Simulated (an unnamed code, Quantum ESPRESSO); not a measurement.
# Band edges of honeycomb SiGe, 1 layer under strain, part 2 of 3

How do the band edges of honeycomb SiGe, 1 layer move against the vacuum when the sheet is stretched?

Quantum ESPRESSO 7.5; plane-wave DFT, PBE, GBRV ultrasoft pseudopotentials; geometry by the unnamed code with PAW datasets.

So far: The starting structure; Geometry from the unnamed code.

### Step 3. Running the series

Under ESM bc1 levels count from the vacuum, or from the mean of the two vacuum levels where the sheet has a dipole, so band edges at unlike strains can be compared.

Level of this step: plane-wave DFT, PBE, GBRV ultrasoft pseudopotentials (Quantum ESPRESSO 7.5).

File run.py:

```python
import json
import numpy as np
from ase import Atoms
from ase.calculators.espresso import Espresso, EspressoProfile

profile = EspressoProfile(command='mpirun -n 2 pw.x -nk 2', pseudo_dir='../pseudo')
pseudopotentials = {'Ge': 'ge_pbe_v1.4.uspp.F.UPF', 'Si': 'si_pbe_v1.uspp.F.UPF'}
system = {'ecutwfc': 40, 'ecutrho': 200, 'occupations': 'smearing', 'smearing': 'fd', 'degauss': 0.002}


def calculator(name, kpts, **extra):
    data = dict(control=dict(tprnfor=True, verbosity='high', disk_io='none'),
                system=system | extra,
                electrons=dict(conv_thr=1e-09, mixing_beta=0.4, mixing_mode='plain',
                               electron_maxstep=100))
    return Espresso(profile=profile, directory=name, pseudopotentials=pseudopotentials, kpts=kpts, input_data=data)


def centre(atoms):
    z = atoms.positions[:, 2]
    atoms.positions[:, 2] -= (z.max() + z.min()) / 2  # ESM wants the slab about z = 0
    return atoms

sheet = Atoms(
    ['Ge', 'Si'],
    scaled_positions=[
        [0.6666666667, 0.3333333333, 0.4813956679],
        [0.3333333333, 0.6666666667, 0.5186043321]],
    cell=[
        [3.941170681332, 0.000000000000, 0.000000000000],
        [-1.970585340666, 3.413153930684, 0.000000000000],
        [0.000000000000, 0.000000000000, 15.580000000000]],
    pbc=True)

rows = []
for strain in [-0.03, -0.015, 0.0, 0.015, 0.03]:
    atoms = sheet.copy()
    atoms.set_cell(sheet.cell.array * [[1 + strain], [1 + strain], [1]], scale_atoms=True)
    atoms = centre(atoms)
    atoms.calc = calculator(f's{strain:+.3f}', (12, 12, 1), assume_isolated='esm', esm_bc='bc1', nbnd=13)
    energy = atoms.get_potential_energy()
    levels = np.array([atoms.calc.get_eigenvalues(kpt=i) for i in range(len(atoms.calc.get_ibz_k_points()))])
    top, bottom = levels[:, 8].max(), levels[:, 9].min()
    direct = (levels[:, 9] - levels[:, 8]).min()
    rows.append([strain, energy, top, bottom, direct])
    print(f'strain {strain:+.3f}: E = {energy:.5f} eV, valence top {top:.3f}, conduction bottom {bottom:.3f}, '
          f'gap {bottom - top:.3f}, least direct gap {direct:.3f} eV')

x, energy, top, bottom, direct = np.array(rows).T
area = np.linalg.norm(np.cross(*sheet.cell[:2]))
stiffness = np.polyfit(x, energy, 2)[0] / area * 16.0218  # C11 + C12, heights clamped
print(f'valence and conduction edges move by {np.polyfit(x, top, 1)[0]:.2f} and {np.polyfit(x, bottom, 1)[0]:.2f} eV per unit biaxial strain')
print(f'C11 + C12 with clamped heights: {stiffness:.1f} N/m')
json.dump(dict(rows=rows, stiffness=stiffness), open('result.json', 'w'))
```

Command:

```bash
$ OMP_NUM_THREADS=1 python run.py
```

Log:

```text
strain -0.030: E = -3036.18844 eV, valence top -4.498, conduction bottom -4.481, gap 0.017, least direct gap 0.017 eV
strain -0.015: E = -3036.24117 eV, valence top -4.520, conduction bottom -4.510, gap 0.010, least direct gap 0.010 eV
strain +0.000: E = -3036.25693 eV, valence top -4.538, conduction bottom -4.535, gap 0.003, least direct gap 0.003 eV
strain +0.015: E = -3036.24096 eV, valence top -4.555, conduction bottom -4.552, gap 0.003, least direct gap 0.003 eV
strain +0.030: E = -3036.19789 eV, valence top -4.571, conduction bottom -4.563, gap 0.008, least direct gap 0.008 eV
valence and conduction edges move by -1.21 and -1.38 eV per unit biaxial strain
C11 + C12 with clamped heights: 84.4 N/m
```

The input that ASE wrote for the first run, and its log:

```
&CONTROL
   verbosity        = 'high'
   tprnfor          = .true.
   disk_io          = 'none'
   pseudo_dir       = '../pseudo'
/
&SYSTEM
   nbnd             = 13
   ecutwfc          = 40
   ecutrho          = 200
   occupations      = 'smearing'
   degauss          = 0.002
   smearing         = 'fd'
   assume_isolated  = 'esm'
   esm_bc           = 'bc1'
   ntyp             = 2
   nat              = 2
   ibrav            = 0
/
&ELECTRONS
   electron_maxstep = 100
   conv_thr         = 1e-09
   mixing_mode      = 'plain'
   mixing_beta      = 0.4
/
&IONS
/
&CELL
/
&FCP
/
&RISM
/
ATOMIC_SPECIES
Ge 72.63 ge_pbe_v1.4.uspp.F.UPF
Si 28.085 si_pbe_v1.uspp.F.UPF

K_POINTS automatic
12 12 1  0 0 0

CELL_PARAMETERS angstrom
3.82293556089204 0.00000000000000 0.00000000000000
-1.91146778044602 3.31075931276348 0.00000000000000
0.00000000000000 0.00000000000000 15.58000000000000

ATOMIC_POSITIONS angstrom
Ge 1.9114677806 1.1035864375 -0.2898554941  
Si -0.0000000002 2.2071728753 0.2898554941
```

```text
Program PWSCF v.7.5 starts
[citation notice left out]

     Parallel version (MPI & OpenMP), running on       2 processor cores
     Number of MPI processes:                 2
     Threads/MPI process:                     1

     MPI processes distributed on     1 nodes
[... 1 line left out ...]

Warning: card &CELL ignored
Warning: card &FCP ignored
Warning: card &RISM ignored

     Current dimensions of program PWSCF are:
     Max number of different atomic species (ntypx) = 10
     Max number of k-points (npk) =  40000
     Max angular momentum in pseudopotentials (lmaxx) =  4
     Message from routine setup:
     using ibrav=0 with symmetry is DISCOURAGED, use correct ibrav instead

     K-points division:     npool     =       2
     Subspace diagonalization in iterative solution of the eigenvalue problem:
     a serial algorithm will be used

     G-vector sticks info
     --------------------
     sticks:   dense  smooth     PW     G-vecs:    dense   smooth      PW
     Sum         721     583    163                63529    45617    7343

     Using Slab Decomposition

     bravais-lattice index     =            0
     lattice parameter (alat)  =       7.2243  a.u.
     unit-cell volume          =    1330.7260 (a.u.)^3
     number of atoms/cell      =            2
     number of atomic types    =            2
     number of electrons       =        18.00
     number of Kohn-Sham states=           13
     kinetic-energy cutoff     =      40.0000  Ry
     charge density cutoff     =     200.0000  Ry
     scf convergence threshold =      1.0E-09
     mixing beta               =       0.4000
     number of iterations used =            8  plain     mixing
     Exchange-correlation= SLA  PW   PBE  PBE
                           (   1   4   3   4   0   0   0)

     Effective Screening Medium Method
     =================================
     Boundary Conditions: Vacuum-Slab-Vacuum
     total charge in unit cell        =   0.0000
     grid points for fit at edges     =        4

[... 10 lines left out ...]
     PseudoPot. # 1 for Ge read from file:
     ../pseudo/ge_pbe_v1.4.uspp.F.UPF
     Pseudo is Ultrasoft + core correction, Zval = 14.0
     Generated by new atomic code, or converted to UPF format
     Using radial grid of  873 points,  6 beta functions with:
                l(1) =   0
                l(2) =   0
                l(3) =   1
                l(4) =   1
                l(5) =   2
                l(6) =   2
     Q(r) pseudized with  8 coefficients,  rinner =    1.400   1.400   1.400
                                                       1.400   1.400

     PseudoPot. # 2 for Si read from file:
     ../pseudo/si_pbe_v1.uspp.F.UPF
     Pseudo is Ultrasoft + core correction, Zval =  4.0
     Generated by new atomic code, or converted to UPF format
     Using radial grid of  899 points,  6 beta functions with:
                l(1) =   0
[... 364 lines left out ...]

[... 1 line left out ...]

     total energy              =    -223.15575408 Ry
     estimated scf accuracy    <          3.6E-09 Ry

     iteration # 12     ecut=    40.00 Ry     beta= 0.40
[... 1 line left out ...]

[... 1 line left out ...]
------------------
[... 1 line left out ...]

     negative rho (up, down):  4.689E-04 0.000E+00

[... 1 line left out ...]

     End of self-consistent calculation

          k = 0.0000 0.0000 0.0000 (  5729 PWs)   bands (ev):

   -28.8178 -28.8045 -28.8045 -28.7747 -28.7747 -16.1260  -7.9266  -5.1995
    -5.1995  -2.6126  -2.0931  -0.8017  -0.8017

     occupation numbers
     1.0000   1.0000   1.0000   1.0000   1.0000   1.0000   1.0000   1.0000
     1.0000   0.0000   0.0000   0.0000   0.0000

[... 108 lines left out ...]

     the Fermi energy is    -4.4890 ev

!    total energy              =    -223.15575408 Ry
     estimated scf accuracy    <          1.6E-10 Ry
     smearing contrib. (-TS)   =      -0.00007566 Ry
     internal energy E=F+TS    =    -223.15567842 Ry

     The total energy is F=E-TS. E is the sum of the following terms:
     one-electron contribution =     -31.68920833 Ry
     hartree contribution      =      22.60646308 Ry
     xc contribution           =     -62.53621464 Ry
     ewald contribution        =    -151.53671853 Ry

     convergence has been achieved in  12 iterations

     negative rho (up, down):  4.689E-04 0.000E+00

     Forces acting on atoms (cartesian axes, Ry/au):

     atom    1 type  1   force =     0.00000000    0.00000000   -0.00839962
     atom    2 type  2   force =     0.00000000    0.00000000    0.00835307
     The non-local contrib.  to forces
     atom    1 type  1   force =     0.00000000    0.00000000    0.15786183
     atom    2 type  2   force =     0.00000000    0.00000000   -0.02179715
     The ionic contribution  to forces
     atom    1 type  1   force =    -0.00000000    0.00000000   -7.02232273
     atom    2 type  2   force =     0.00000000   -0.00000000    7.02232273
     The local contribution  to forces
     atom    1 type  1   force =    -0.00000006    0.00000004    6.84877523
     atom    2 type  2   force =    -0.00000000    0.00000000   -6.99288321
     The core correction contribution to forces
     atom    1 type  1   force =    -0.00000001    0.00000000    0.00735707
     atom    2 type  2   force =    -0.00000000    0.00000000    0.00072276
     The Hubbard contrib.    to forces
     atom    1 type  1   force =     0.00000000    0.00000000    0.00000000
     atom    2 type  2   force =     0.00000000    0.00000000    0.00000000
     The SCF correction term to forces
     atom    1 type  1   force =    -0.00000000    0.00000000   -0.00007101
     atom    2 type  2   force =     0.00000000   -0.00000000   -0.00001205

     Total force =     0.011846     Total SCF correction =     0.000072
     Message from routine punch:
     Nothing written, as per user request (disk_io='none')

[... 1 line left out ...]

[... 1 line left out ...]

[... 1 line left out ...]

[... 3 lines left out ...]

[... 1 line left out ...]

[... 2 lines left out ...]

[... 1 line left out ...]

[... 1 line left out ...]

=------------------------------------------------------------------------------=
   JOB DONE.
=------------------------------------------------------------------------------=
```

Read from the output:

- biaxial stiffness: 84.44 N/m

The band edge from the vacuum level by biaxial strain:

```csv
biaxial strain (%),valence top (eV),conduction bottom (eV)
-3.00,-4.50,-4.48
-1.50,-4.52,-4.51
0.00,-4.54,-4.53
1.50,-4.55,-4.55
3.00,-4.57,-4.56
```

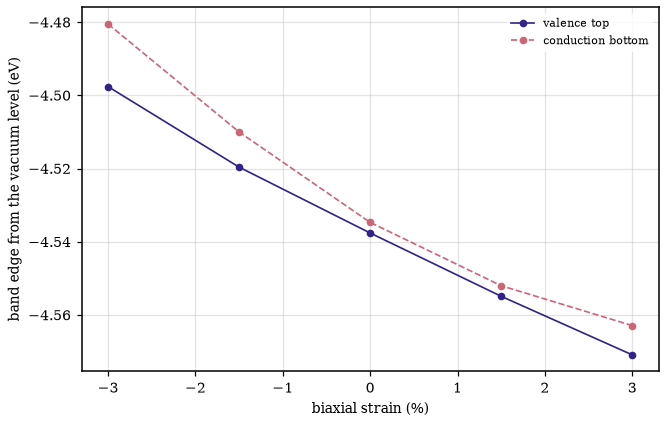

Band edge from the vacuum level, plotted against biaxial strain.

The gap by biaxial strain:

```csv
biaxial strain (%),on the mesh (eV),least direct (eV)
-3.00,0.0171,0.0171
-1.50,0.0096,0.0096
0.00,0.0029,0.0029
1.50,0.0029,0.0029
3.00,0.008,0.008
```

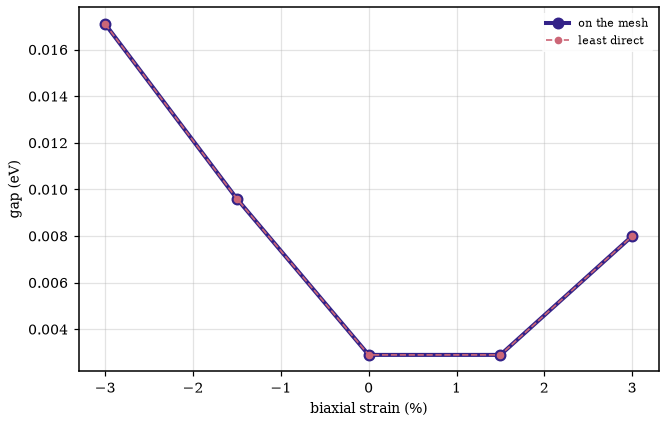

Gap, plotted against biaxial strain.

Table of energy over the lowest by biaxial strain:

```csv
biaxial strain (%),energy over the lowest (meV)
-3.00,68.5
-1.50,15.8
0.00,0
1.50,16.0
3.00,59.0
```

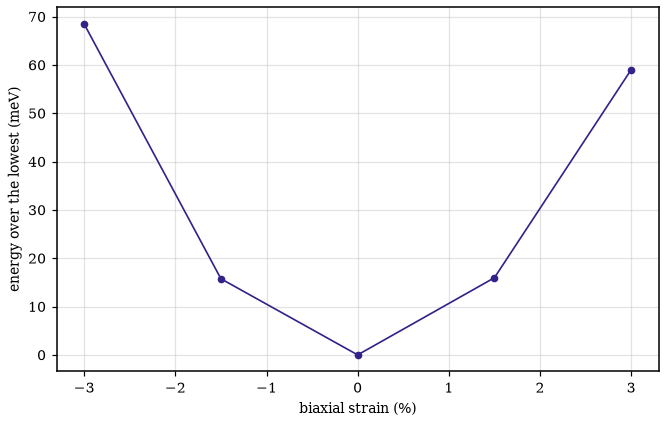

Energy over the lowest, plotted against biaxial strain.

### Step 4. Running the series: RPBE, GBRV ultrasoft

Level of this step: plane-wave DFT, RPBE, GBRV ultrasoft pseudopotentials made under PBE (Quantum ESPRESSO 7.5). input_dft overrides the functional of the files.

run.py, as its differences from the input of step 3:

```diff
@@ -7,3 +7,3 @@
 pseudopotentials = {'Ge': 'ge_pbe_v1.4.uspp.F.UPF', 'Si': 'si_pbe_v1.uspp.F.UPF'}
-system = {'ecutwfc': 40, 'ecutrho': 200, 'occupations': 'smearing', 'smearing': 'fd', 'degauss': 0.002}
+system = {'ecutwfc': 40, 'ecutrho': 200, 'input_dft': 'rpbe', 'occupations': 'smearing', 'smearing': 'fd', 'degauss': 0.002}
```

Command:

```bash
$ OMP_NUM_THREADS=1 python run.py
```

Log:

```text
strain -0.030: E = -3038.02403 eV, valence top -4.407, conduction bottom -4.404, gap 0.003, least direct gap 0.003 eV
strain -0.015: E = -3038.09096 eV, valence top -4.436, conduction bottom -4.427, gap 0.010, least direct gap 0.010 eV
strain +0.000: E = -3038.12032 eV, valence top -4.461, conduction bottom -4.445, gap 0.016, least direct gap 0.016 eV
strain +0.015: E = -3038.11740 eV, valence top -4.482, conduction bottom -4.460, gap 0.021, least direct gap 0.021 eV
strain +0.030: E = -3038.08684 eV, valence top -4.498, conduction bottom -4.471, gap 0.026, least direct gap 0.026 eV
valence and conduction edges move by -1.51 and -1.12 eV per unit biaxial strain
C11 + C12 with clamped heights: 85.9 N/m
```

Numbers from this step:

| Item | Value |
| --- | --- |
| biaxial stiffness | 85.92 N/m |

Table of band edge from the vacuum level by biaxial strain:

```csv
biaxial strain (%),valence top (eV),conduction bottom (eV)
-3.00,-4.41,-4.40
-1.50,-4.44,-4.43
0.00,-4.46,-4.45
1.50,-4.48,-4.46
3.00,-4.50,-4.47
```

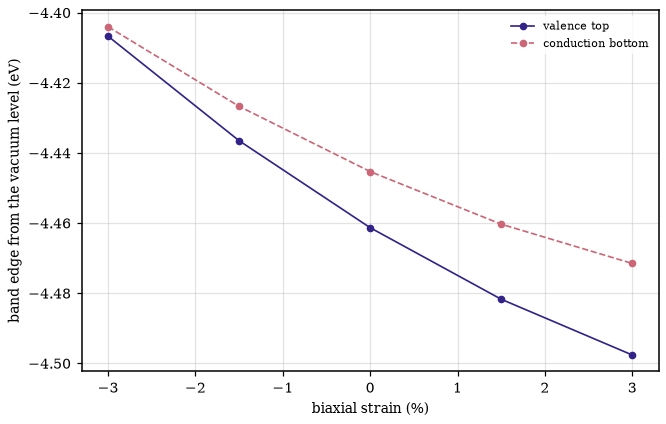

Band edge from the vacuum level against biaxial strain.

Table of gap by biaxial strain:

```csv
biaxial strain (%),on the mesh (eV),least direct (eV)
-3.00,0.0027,0.0027
-1.50,0.0098,0.0098
0.00,0.016,0.016
1.50,0.0214,0.0214
3.00,0.0261,0.0261
```

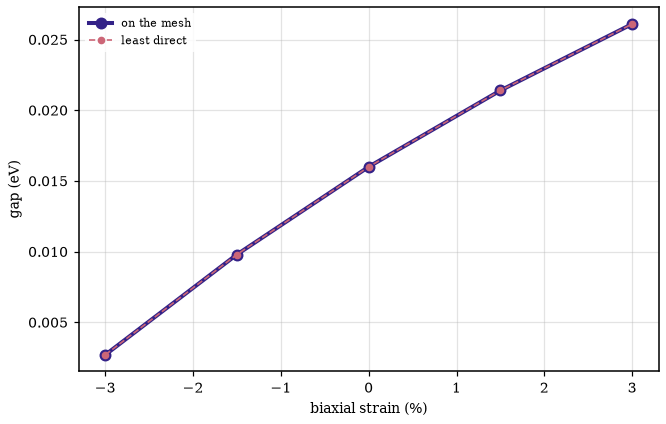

Gap, plotted against biaxial strain.

The energy over the lowest by biaxial strain:

```csv
biaxial strain (%),energy over the lowest (meV)
-3.00,96.3
-1.50,29.4
0.00,0
1.50,2.92
3.00,33.5
```

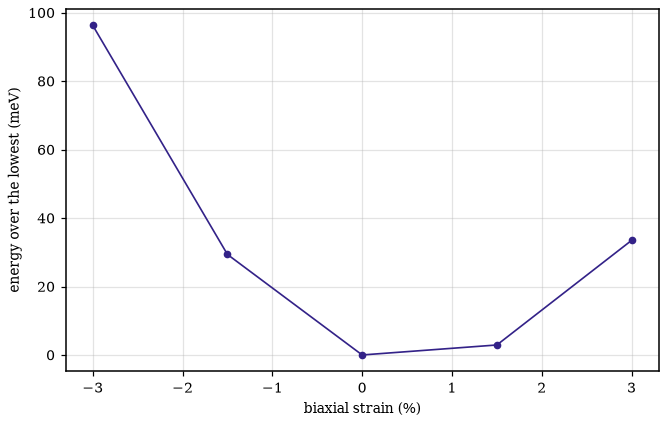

Energy over the lowest, plotted against biaxial strain.

(Part 2 of 3 ends here.)

[Logs are printed without paths, hosts, clocks, repeated set-up lines and the standing remarks that a program may print on its own settings, such as how far it seeks lower states.]

[Hosts, paths, dates, database ids (printed as entryN), source tags and the programs' standing remarks are cut or masked in the printed files.]

[Maps of the electrostatic potential energy from the unnamed code leave out the sawtooth potential of an applied field or a dipole correction, so their vacuum need not be flat; planar profiles and work functions include it.]
